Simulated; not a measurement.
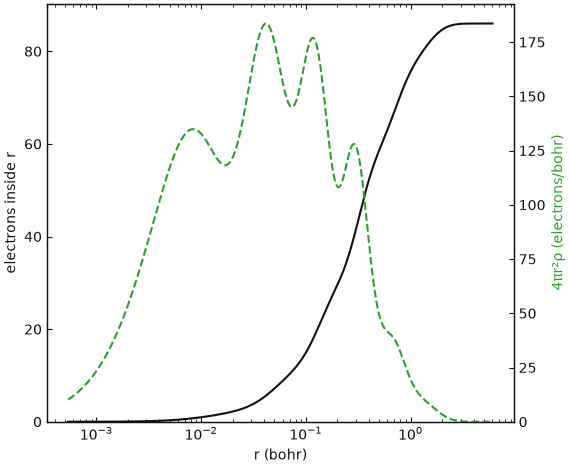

System: the neptunium ion Np⁷⁺, configuration [Xe] 4f14 5d10 5f1 6s2 6p4 6d1. Level of theory: scalar-relativistic Kohn-Sham, SCAN, spin-unpolarised, spherical densities, finite nucleus. Computed with the in-house radial solver.

The plot shows the number of electrons inside radius r (solid) and the radial density 4πr²ρ (dashed).

### What does the plot show?

The count levels off at 86 electrons. Half of them lie within 0.312 bohr, 90 % within 1.10 bohr and 99 % within 2.17 bohr. The radial density has minima at 0.0169, 0.0737 and 0.205 bohr, where the count stands at 1.8, 10.9 and 30.1; these part the shells that the density resolves.

Timing: the run behind this took 0.2 s of wall time on one thread (processor not recorded).
